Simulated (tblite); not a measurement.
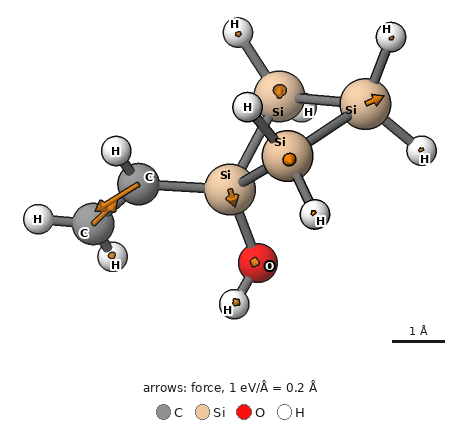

Starting geometry of C2H10OSi4 (charge +1, multiplicity 2) with the computed forces as orange arrows. Style: ball-and-stick. Shown from a free direction.

These are results of GFN2-xTB geometry optimisation, gas phase in tblite, not measurements. 

Q: What follows when this structure is relaxed?

A: It isn't relaxed: the largest force vector, on a C atom, is 5.72 eV/Å. The final displacements have little in common with the starting forces (cosine between the two patterns 0.15). The largest moves after the best rigid fit, 0.86 Å, are those of H atoms. By element the largest moves are H 0.86 Å, C 0.40 Å, Si 0.39 Å, O 0.25 Å. Some distances before and after: Si–Si 2.297 → 2.482 Å, Si–Si 2.285 → 2.406 Å, C–C 1.443 → 1.331 Å, C–Si 1.794 → 1.877 Å. Among the angles between lasting bonds that change: Si–O–H 116.2° → 130.4°, O–Si–Si 112.7° → 101.9°, C–Si–Si 113.9° → 124.5°. Among other motions, torsion angles change about O–Si by about 35°, C–Si by about 25°, Si–Si by about 20°. After 131 geometry steps the energy has fallen by 1.183 eV. Cost: 1.9 s on 1 thread of Intel(R) Xeon(R) Processor @ 2.70GHz, on a shared host.
